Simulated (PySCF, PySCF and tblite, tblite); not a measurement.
# C₆H₁₀OS: a path driven as ring inversion, and NMR exchange, part 2 of 4

PySCF and tblite. Atoms count from 0.

## (10) Nudged elastic band, leg 3

The job: settings as JSON, then the geometry in Å.

```
{"job": {"xc": "GFN2-xTB", "basis": "xTB", "kind": "neb"}, "charge": 0, "multiplicity": 1}
C     -2.159627     0.667108    -0.809491
C     -0.881825     0.254823    -0.138850
C     -0.284794     1.100288     0.695147
O      0.871114     0.944586     1.428143
C      2.031326     0.577937     0.771176
S      2.210420    -1.200751     0.382391
C      0.990845    -1.290452    -0.965017
C     -0.436687    -1.152633    -0.450801
H     -2.956928    -0.028395    -0.549959
H     -2.039266     0.646137    -1.892476
H     -2.459470     1.667836    -0.512043
H     -0.740362     2.060768     0.910195
H      2.857944     0.805698     1.445816
H      2.152167     1.115614    -0.177796
H      1.238079    -0.520662    -1.698545
H      1.138826    -2.272713    -1.411597
H     -1.112997    -1.569884    -1.200408
H     -0.528538    -1.761758     0.454147
```

The log of the run:

```text
image   E - E0 / eV
  0       0.0000
  1       0.0476
  2       0.1473
  3       0.1687
  4       0.0572
  5       0.0437
  6      -0.0022
```

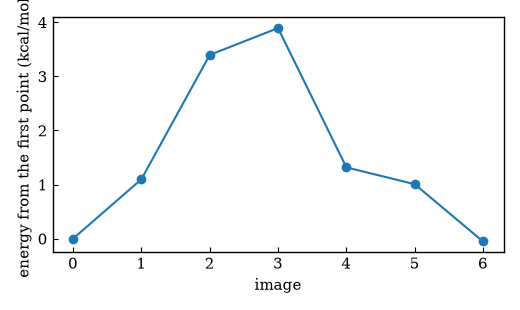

Energy along the band.

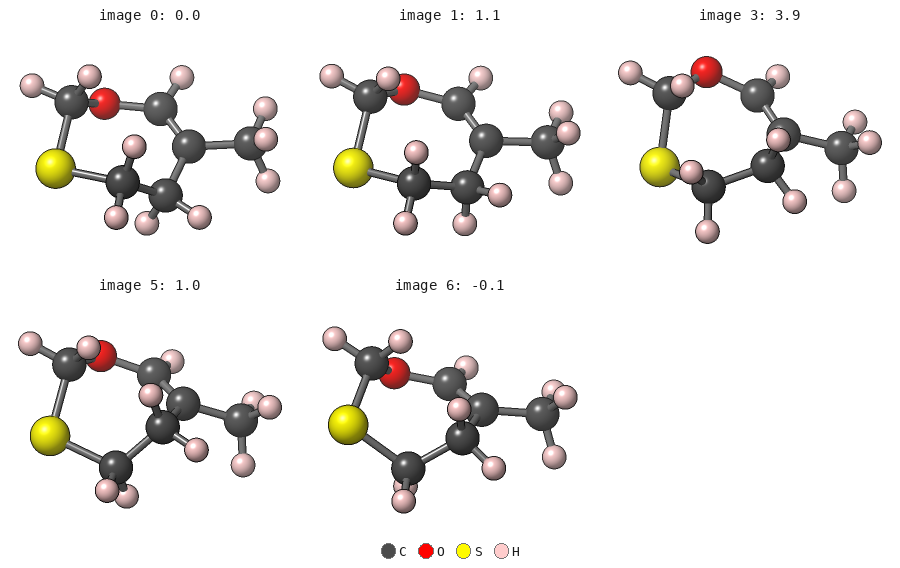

Images along the band, with energies in kcal/mol.

## (11) Saddle search, leg 3

The job: settings as JSON, then the geometry in Å.

```
{"job": {"xc": "GFN2-xTB", "basis": "xTB", "kind": "saddle"}, "charge": 0, "multiplicity": 1}
C     -2.307420     0.423219    -0.159071
C     -0.812496     0.350665     0.015866
C     -0.245146     1.264489     0.799066
O      1.043467     1.523315     1.169684
C      2.044744     0.650216     0.777246
S      1.683003    -1.075640     1.233012
C      0.989581    -1.555413    -0.378755
C     -0.206129    -0.723372    -0.867893
H     -2.775834    -0.488733     0.209924
H     -2.554323     0.520059    -1.216541
H     -2.731697     1.270060     0.371878
H     -0.874957     1.986507     1.302251
H      2.948998     0.959710     1.302993
H      2.214869     0.666724    -0.304784
H      1.818559    -1.499931    -1.085969
H      0.713998    -2.601706    -0.259766
H      0.064008    -0.245845    -1.817220
H     -1.013224    -1.424324    -1.091922
```

The log of the run:

```text
step      E/eV     max force
  0    -686.47318   0.0462
  1    -686.46808   0.0690
  2    -686.46461   0.1661
  3    -686.46704   0.0168
  4    -686.46620   0.0416
  5    -686.46657   0.0081
  6    -686.46630   0.0078
  7    -686.46631   0.0010
lowest wavenumbers (cm-1): -131.5 90.1 175.5 232.1 290.3 293.3
```

Point group C1; 1 imaginary mode, 132i cm⁻¹, carried by C7, H17, H16, C6. It was not shown to link both ends.

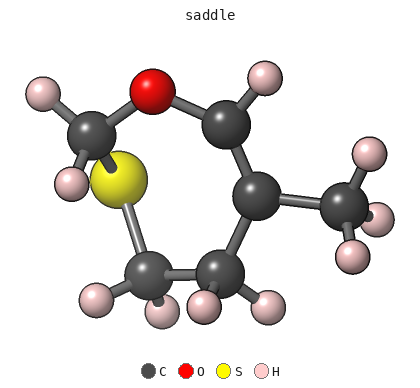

The saddle point.

## (12) Saddle search, leg 3

The job: settings as JSON, then the geometry in Å.

```
{"job": {"xc": "GFN2-xTB", "basis": "xTB", "kind": "saddle"}, "charge": 0, "multiplicity": 1}
C     -2.295319     0.488338    -0.214480
C     -0.813446     0.335543     0.029341
C     -0.243162     1.242668     0.817010
O      1.030983     1.470259     1.250452
C      2.053424     0.646506     0.816023
S      1.755674    -1.111382     1.187484
C      1.041010    -1.529685    -0.430370
C     -0.270523    -0.818501    -0.791054
H     -2.834764    -0.388889     0.141442
H     -2.487397     0.588391    -1.282971
H     -2.694176     1.363348     0.289246
H     -0.869114     1.998798     1.274283
H      2.949663     0.953455     1.357014
H      2.214072     0.722281    -0.266485
H      1.820830    -1.313687    -1.163614
H      0.897090    -2.608251    -0.402189
H     -0.193307    -0.465543    -1.826749
H     -1.061539    -1.573648    -0.784382
```

The log of the run:

```text
step      E/eV     max force
  0    -686.46533   0.1007
  1    -686.46631   0.0724
  2    -686.46576   0.0945
  3    -686.46621   0.0348
  4    -686.46630   0.0079
  5    -686.46631   0.0032
lowest wavenumbers (cm-1): -131.9 89.9 175.7 231.9 290.3 292.9
```

Point group C1; 1 imaginary mode, 132i cm⁻¹, carried by C7, H17, H16, C6. It was not shown to link both ends.

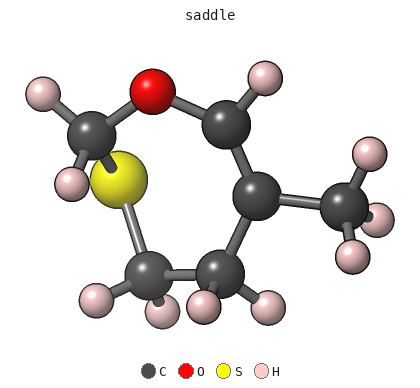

The saddle point.

## (13) Shieldings, start: PBE0/pcSseg-1 in methanol

The job: settings as JSON, then the geometry in Å.

```
{"job": {"kind": "nmr", "xc": "PBE0", "basis": "pcSseg-1", "solvent": "methanol", "pop": false}, "charge": 0, "multiplicity": 1}
C     -2.245464     0.595561    -0.431276
C     -0.774254     0.365159    -0.246261
C      0.021125     1.391839     0.035019
O      1.369141     1.410922     0.297305
C      1.907369     0.316425     0.953910
S      2.458883    -1.047172    -0.142666
C      0.988641    -1.164260    -1.219508
C     -0.326507    -1.063675    -0.458817
H     -2.811050    -0.036773     0.252659
H     -2.544214     0.337271    -1.446949
H     -2.508752     1.632521    -0.244231
H     -0.371207     2.399642     0.082833
H      1.204915    -0.099704     1.684119
H      2.815396     0.650222     1.459630
H      1.064528    -0.376751    -1.970360
H      1.089436    -2.132858    -1.708114
H     -1.097327    -1.569193    -1.046421
H     -0.249417    -1.602858     0.490619
```

The log of the run:

```text
coarse grid: 15432 points
cycle   1  E = -707.3716662478  dE =  1.107e+00  |g| = 5.069e-01  |ddm| = 3.890e+00
cycle   2  E = -707.3542808526  dE =  1.739e-02  |g| = 6.166e-01  |ddm| = 9.167e-01
cycle   3  E = -707.4239042128  dE = -6.962e-02  |g| = 8.307e-02  |ddm| = 5.072e-01
cycle   4  E = -707.4250254884  dE = -1.121e-03  |g| = 3.126e-02  |ddm| = 8.712e-02
cycle   5  E = -707.4252234488  dE = -1.980e-04  |g| = 1.044e-02  |ddm| = 3.502e-02
cycle   6  E = -707.4252472062  dE = -2.376e-05  |g| = 3.699e-03  |ddm| = 1.183e-02
cycle   7  E = -707.4252503272  dE = -3.121e-06  |g| = 6.635e-04  |ddm| = 3.159e-03
final grid: 143928 points
cycle   8  E = -707.4880709511  dE = -5.233e-05  |g| = 1.240e-02  |ddm| = 4.003e-02
cycle   9  E = -707.4880436457  dE =  2.731e-05  |g| = 1.723e-02  |ddm| = 2.262e-02
cycle  10  E = -707.4881026609  dE = -5.902e-05  |g| = 2.004e-03  |ddm| = 1.373e-02
cycle  11  E = -707.4881035144  dE = -8.535e-07  |g| = 3.066e-04  |ddm| = 1.865e-03
cycle  12  E = -707.4881035330  dE = -1.865e-08  |g| = 1.345e-04  |ddm| = 4.037e-04
cycle  13  E = -707.4881035373  dE = -4.278e-09  |g| = 3.087e-05  |ddm| = 1.347e-04
cycle  14  E = -707.4881035375  dE = -2.194e-10  |g| = 7.813e-06  |ddm| = 3.408e-05
converged SCF energy = -707.4881035375

GIAO shielding tensors (ppm)
atom      isotropic    diamagn.    paramagn.     s11        s22        s33       span
  0 C      163.505     245.009     -81.504    145.425    156.413    188.677     43.252
  1 C       61.034     263.372    -202.338    -37.587     70.340    150.348    187.935
  2 C       36.571     249.274    -212.703    -49.174     74.213     84.674    133.848
  3 O      218.426     397.294    -178.869    162.142    208.814    284.320    122.178
  4 C      110.522     247.159    -136.637     66.576    105.473    159.517     92.941
  5 S      460.514    1055.307    -594.793    313.617    421.545    646.380    332.763
  6 C      150.205     248.943     -98.738    131.429    150.593    168.593     37.164
  7 C      152.004     246.749     -94.745    140.074    148.575    167.363     27.289
  8 H       29.873      28.601       1.272     25.728     28.047     35.845     10.118
  9 H       29.955      28.534       1.421     25.767     28.269     35.829     10.062
 10 H       30.124      29.252       0.872     25.814     28.468     36.089     10.275
 11 H       25.329      31.614      -6.285     21.362     26.605     28.020      6.658
 12 H       25.910      30.151      -4.241     21.325     26.649     29.755      8.431
 13 H       26.570      28.082      -1.513     20.848     25.910     32.951     12.103
 14 H       28.171      30.460      -2.290     24.114     27.531     32.868      8.754
 15 H       28.810      28.993      -0.183     22.527     27.378     36.525     13.998
 16 H       29.359      31.220      -1.861     23.745     29.377     34.956     11.211
 17 H       28.595      30.313      -1.718     25.809     27.676     32.301      6.493
```

Wall time 32 s (1 thread of Arm Neoverse V1, shared host); peak memory 0.98 GiB.

This run: HOMO -6.36 eV, LUMO 0.66 eV; dipole 3.18 D.

## (14) Shieldings, saddle of leg 2: PBE0/pcSseg-1 in methanol

The job: settings as JSON, then the geometry in Å.

```
{"job": {"kind": "nmr", "xc": "PBE0", "basis": "pcSseg-1", "solvent": "methanol", "pop": false}, "charge": 0, "multiplicity": 1}
C     -2.357120     0.489887    -0.170617
C     -0.863930     0.310300    -0.103664
C     -0.147664     1.270729     0.474113
O      1.190016     1.492012     0.663570
C      2.143341     0.536236     1.023231
S      1.643769    -1.200867     1.063893
C      1.055254    -1.295552    -0.656511
C     -0.431190    -1.000108    -0.708108
H     -2.856708    -0.283982     0.411720
H     -2.699251     0.400773    -1.201024
H     -2.659815     1.459311     0.213304
H     -0.674137     2.154839     0.819556
H      2.500330     0.758965     2.037002
H      2.982227     0.621719     0.321063
H      1.636939    -0.582425    -1.240049
H      1.261384    -2.304957    -1.010788
H     -0.763853    -1.023125    -1.752421
H     -0.959590    -1.803756    -0.184270
```

The log of the run:

```text
coarse grid: 15432 points
cycle   1  E = -707.3634638308  dE =  1.127e+00  |g| = 5.206e-01  |ddm| = 3.892e+00
cycle   2  E = -707.3418990043  dE =  2.156e-02  |g| = 6.443e-01  |ddm| = 9.823e-01
cycle   3  E = -707.4178958205  dE = -7.600e-02  |g| = 8.318e-02  |ddm| = 5.724e-01
cycle   4  E = -707.4189789309  dE = -1.083e-03  |g| = 3.441e-02  |ddm| = 9.476e-02
cycle   5  E = -707.4192265253  dE = -2.476e-04  |g| = 1.146e-02  |ddm| = 4.002e-02
cycle   6  E = -707.4192562263  dE = -2.970e-05  |g| = 3.540e-03  |ddm| = 1.271e-02
cycle   7  E = -707.4192590646  dE = -2.838e-06  |g| = 6.245e-04  |ddm| = 3.031e-03
final grid: 143928 points
cycle   8  E = -707.4819759823  dE = -3.986e-05  |g| = 1.232e-02  |ddm| = 3.612e-02
cycle   9  E = -707.4819489350  dE =  2.705e-05  |g| = 1.714e-02  |ddm| = 2.292e-02
cycle  10  E = -707.4820073018  dE = -5.837e-05  |g| = 2.067e-03  |ddm| = 1.421e-02
cycle  11  E = -707.4820082236  dE = -9.217e-07  |g| = 2.608e-04  |ddm| = 1.990e-03
cycle  12  E = -707.4820082367  dE = -1.318e-08  |g| = 1.263e-04  |ddm| = 3.516e-04
cycle  13  E = -707.4820082405  dE = -3.803e-09  |g| = 2.756e-05  |ddm| = 1.249e-04
cycle  14  E = -707.4820082407  dE = -1.728e-10  |g| = 7.803e-06  |ddm| = 3.206e-05
converged SCF energy = -707.4820082407

GIAO shielding tensors (ppm)
atom      isotropic    diamagn.    paramagn.     s11        s22        s33       span
  0 C      162.604     245.031     -82.426    145.401    152.029    190.383     44.982
  1 C       68.259     262.444    -194.185    -24.252     76.465    152.563    176.815
  2 C       43.598     248.124    -204.526    -45.376     85.690     90.479    135.855
  3 O      234.105     397.254    -163.149    159.885    228.768    313.662    153.777
  4 C      104.583     243.717    -139.135     62.000    107.604    144.143     82.143
  5 S      492.277    1056.791    -564.515    350.459    452.174    674.197    323.737
  6 C      149.260     250.640    -101.380    133.588    145.889    168.304     34.715
  7 C      143.895     246.240    -102.345    124.739    149.111    157.835     33.096
  8 H       29.963      28.434       1.529     25.921     28.138     35.830      9.909
  9 H       29.940      28.388       1.552     25.799     28.081     35.942     10.143
 10 H       30.163      29.466       0.697     26.038     28.628     35.822      9.784
 11 H       25.415      31.426      -6.011     20.440     26.759     29.046      8.606
 12 H       26.285      27.642      -1.357     19.877     26.119     32.858     12.981
 13 H       25.920      28.384      -2.463     19.138     26.828     31.795     12.656
 14 H       28.816      31.346      -2.530     25.223     27.123     34.102      8.879
 15 H       28.542      29.530      -0.988     22.490     27.105     36.031     13.541
 16 H       29.019      30.370      -1.351     23.634     28.118     35.305     11.672
 17 H       29.356      30.830      -1.474     24.860     29.306     33.903      9.043
```

It took 39 s on 1 thread of Arm Neoverse V1, shared host; peak memory 0.94 GiB.

In short: HOMO -6.22 eV, LUMO 0.74 eV; dipole 1.85 D.

The fields below are evaluated on a grid from the run's orbitals.

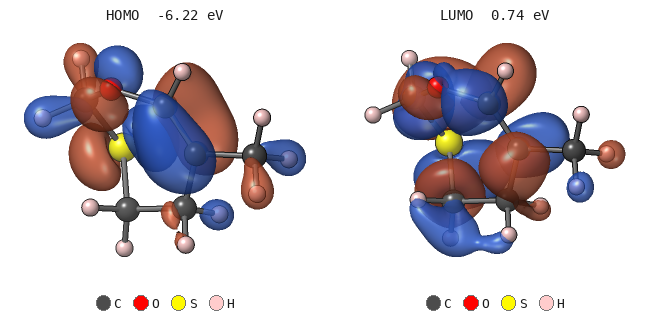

Frontier orbitals at PBE0/pcSseg-1; each surface holds 70 % of the orbital's density, blue and red mark the sign.

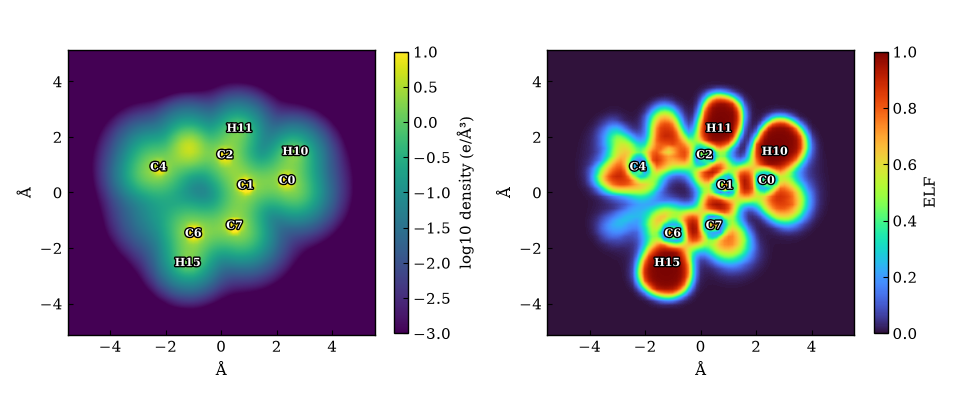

Density (left) and ELF (right) in a plane through or near 9 of the atoms.

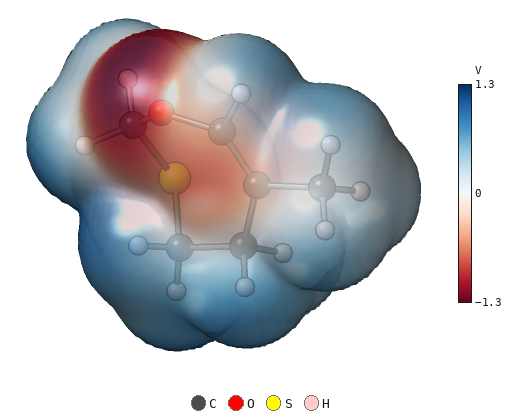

The potential that a unit positive charge feels on the 0.002 e/bohr³ surface, from -1.30 V near O3 to 0.99 V near H15.

(Part 2 of 4 ends here.)
